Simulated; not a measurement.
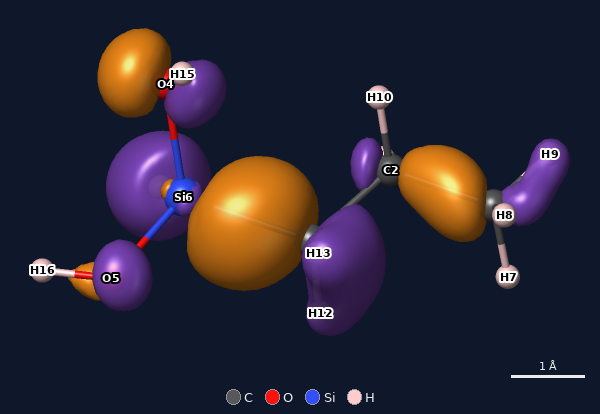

The picture shows: C3H10O2Si (SMILES CCC[SiH](O)O). The HOMO at ±0.15 Å⁻³ᐟ² (orange and purple are the two phases), seen across its widest extent.

Geometry: r2SCAN-D4/def2-SVP.

Computed with isolated molecule in a Gaussian basis; Kohn-Sham density functional theory, functional PBE0.

```xyz
16

C     1.1456    0.2496   -1.8511
C    -0.0287   -0.4657   -1.1917
C    -0.3833    0.0947    0.1910
O    -3.1755   -0.7689   -0.0021
O    -2.1237    0.1325    2.3984
Si   -1.8427   -0.7378    1.0038
H     2.0549    0.1725   -1.2323
H     0.9312    1.3228   -1.9865
H     1.3770   -0.1740   -2.8415
H    -0.9175   -0.4093   -1.8464
H     0.1994   -1.5442   -1.1042
H     0.4851    0.0223    0.8729
H    -0.6057    1.1778    0.1221
H    -1.6110   -2.1790    1.3010
H    -3.4450    0.0824   -0.3677
H    -2.7994   -0.2186    2.9902
```

### Where does this orbital lie, and at what energy?

It lies mainly on C3 (about 30 %), Si6 (about 20 %), O4 (about 10 %), H14 (about 10 %) and C1 (about 5 %). Its energy is −8.28 eV.

Run time: the run behind this (16 atoms in its input) took 18 s of wall time on 2 threads of Intel Xeon at 2.5 GHz (Skylake/Cascade Lake). Launch command: `dft run input.yaml --threads 2 --pin off --max-ram 4350MiB --events-out events.jsonl --progress --plain --runs-dir runs`. The host was shared, so the time is rough. The program was a development build.
